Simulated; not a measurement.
Consider Ta(111).

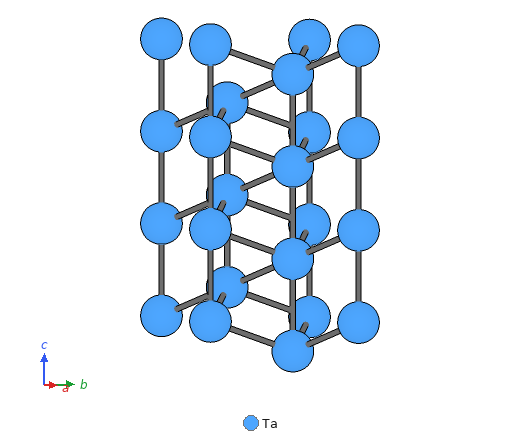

The structure (tantalum blue). Some periodic images of atoms are drawn too.

The cell holds 11 atoms: 11 Ta. Its edges and angles: a = 4.681 Å, b = 4.681 Å, c = 27.555 Å, α = 90.0°, β = 90.0°, γ = 60.0°. Vacuum lies along c.

```xyz
11
Lattice="4.6810 0.0000 0.0000 2.3405 4.0539 0.0000 0.0000 0.0000 27.5551" Properties=species:S:1:pos:R:3
Ta    4.6810    2.7026    9.0000
Ta    0.0000    0.0000    9.9555
Ta    2.3405    1.3513   10.9110
Ta    4.6810    2.7026   11.8665
Ta    0.0000    0.0000   12.8221
Ta    2.3405    1.3513   13.7776
Ta    4.6810    2.7026   14.7331
Ta    0.0000    0.0000   15.6886
Ta    2.3405    1.3513   16.6441
Ta    4.6810    2.7026   17.5996
Ta    0.0000    0.0000   18.5551
```

Method: plane-wave DFT, PBE, built-in PAW. Settings: metal Ta, face 111, setting cutoff 200 eV. The ladder's slabs use the tabulated experimental lattice constant (two decimals; a low-temperature value for the alkali metals). This open face is not relaxed here, and relaxation moves such faces by up to a few tenths of an eV.

Running mean over 0.9555 Å of the planar mean; the ramp of the sawtooth is left out.

Question: Predict the electron's electrostatic potential energy less the Fermi level against z.

In the vacuum the potential turns flat, and its height over the Fermi level, 3.55 eV, is the work function of the face beside that plateau.

Electron's electrostatic potential energy less the Fermi level against z:

```
z (Å)  electron's electrostatic potential energy less the Fermi level (eV)
    4                                                                 3.55
    5                                                                 3.54
    6                                                                 3.49
    7                                                                 3.18
    8                                                                0.478
    9                                                                -7.78
   10                                                                -10.1
   11                                                                -10.1
   12                                                                -10.1
   13                                                                -10.1
   14                                                                -10.1
   15                                                                -10.0
   16                                                                -10.1
   17                                                                -10.1
   18                                                                -9.81
   19                                                                -4.13
   20                                                                 2.38
   21                                                                 3.40
   22                                                                 3.52
   23                                                                 3.54
   24                                                                 3.55
```

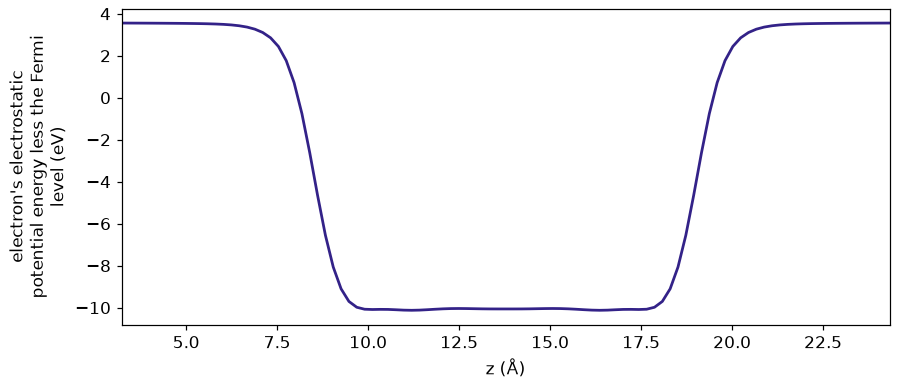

Electron's electrostatic potential energy less the Fermi level, plotted against z.

Wall times in the study that this comes from, which may hold more runs than are used here (SCF, PBE, Ta, 11 atoms):

| k-mesh | cutoff | hardware | runs | wall time |
| --- | --- | --- | --- | --- |
| 10×10×1 | 200 eV | 2 threads of Arm Neoverse N1, shared host | 1 | 64 s |
| 10×10×1 | 300 eV | 2 threads of Arm Neoverse N1, shared host | 1 | 95 s |
| 10×10×1 | 420 eV | 2 threads of Arm Neoverse N1, shared host | 5 | 2.3 to 2.7 min each |
| 10×10×1 | 600 eV | 2 threads of Arm Neoverse N1, shared host | 1 | 4.4 min |
| 2×2×1 | 420 eV | 2 threads of Arm Neoverse N1, overloaded host | 1 | 19 s |
| 3×3×1 | 420 eV | 2 threads of Arm Neoverse N1, shared host | 1 | 40 s |
| 7×7×1 | 420 eV | 2 threads of Arm Neoverse N1, shared host | 1 | 1.7 min |
| 15×15×1 | 420 eV | 2 threads of Arm Neoverse N1, shared host | 1 | 5.1 min |

[Logs are printed without paths, hosts, clocks, repeated set-up lines and the standing remarks that a program may print on its own settings, such as how far it seeks lower states.]

[Hosts, paths, dates, database ids (printed as entryN), source tags and the programs' standing remarks are cut or masked in the printed files.]

[Maps of the electrostatic potential energy from the program leave out the sawtooth potential of an applied field or a dipole correction, so their vacuum need not be flat; planar profiles and work functions include it.]
